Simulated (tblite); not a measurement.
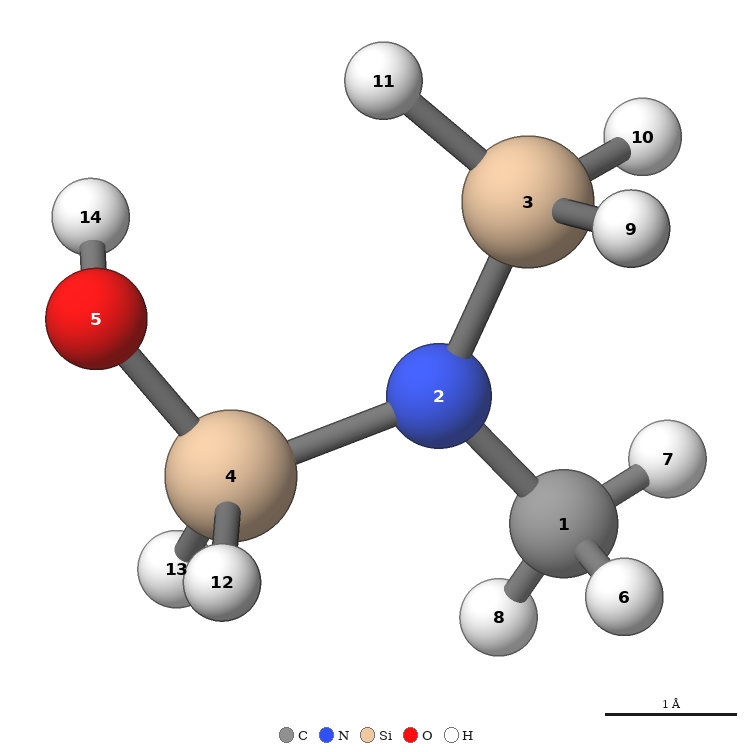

The view is orthographic, and the bar gives the scale. Computed geometry: GFN2-xTB optimisation. A GFN2-xTB frequency run at this geometry shows a minimum.

Give an XYZ file in the frame of the picture: x to the right, y up, z towards the viewer, origin at the mean of the atomic positions.

```xyz
14
CH9NOSi2
C    1.14  -1.05  -0.66
N    0.19  -0.08  -0.17
Si   0.87   1.41   0.43
Si  -1.40  -0.69   0.19
O   -2.42   0.51   0.55
H    1.61  -1.61   0.16
H    1.94  -0.56  -1.22
H    0.65  -1.77  -1.31
H    1.66   1.20   1.65
H    1.75   1.90  -0.64
H   -0.23   2.33   0.67
H   -1.47  -1.50   1.40
H   -1.81  -1.40  -1.03
H   -2.47   1.29   0.00
```

Run time: the GFN2-xTB harmonic vibrations run behind this (14 atoms in its input) took 0.29 s of wall time on one thread of Arm Neoverse V2, with a peak memory of 0.18 GiB. The host was shared, so the time is rough.
